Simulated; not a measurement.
# How bonds meet in 84SiO₂–16PbO (mol %) glass

An 84SiO₂–16PbO (mol %) glass at 3.44 g/cm³. 122 atoms were held at 5000 K as a melt, then quenched to 300 K at 100 K/ps, with the pair potential of Pedone and co-workers (2006); then Pb took the place of Sr. After that the atoms were relaxed with PBE in the fixed cell.

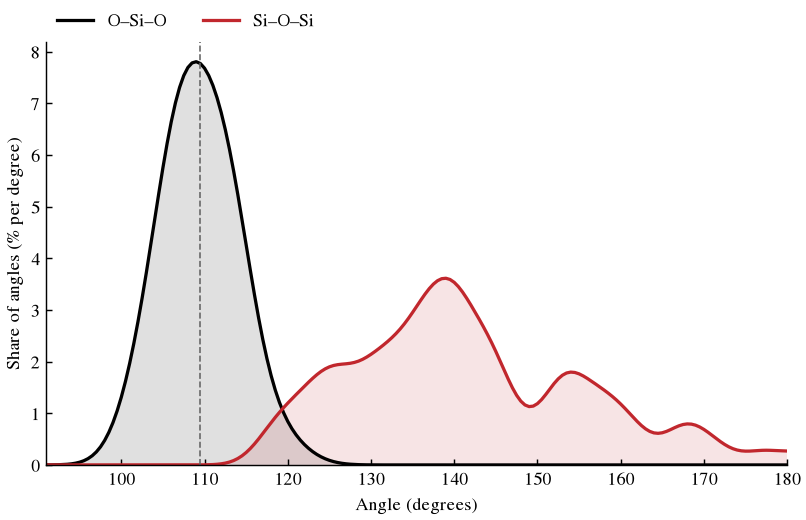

The O–Si–O angles average 109.4° with a standard deviation of 4.3°; every Si atom has four neighbours, and a regular tetrahedron has 109.5° (dashed). The Si–O–Si angles average 141.5° with a standard deviation of 13.8°. So the units are much alike, while the way they join varies: that is where the disorder of the network sits. The curves are smoothed by 2.5°.

Values given without a source come from calculations.

Cost of the run (relaxation of atoms, PBE, Si36Pb7O79, 122 atoms, k-mesh 1×1×1, cutoff 420 eV): 10 min of wall time on 4 threads of Arm Neoverse V2, shared host.
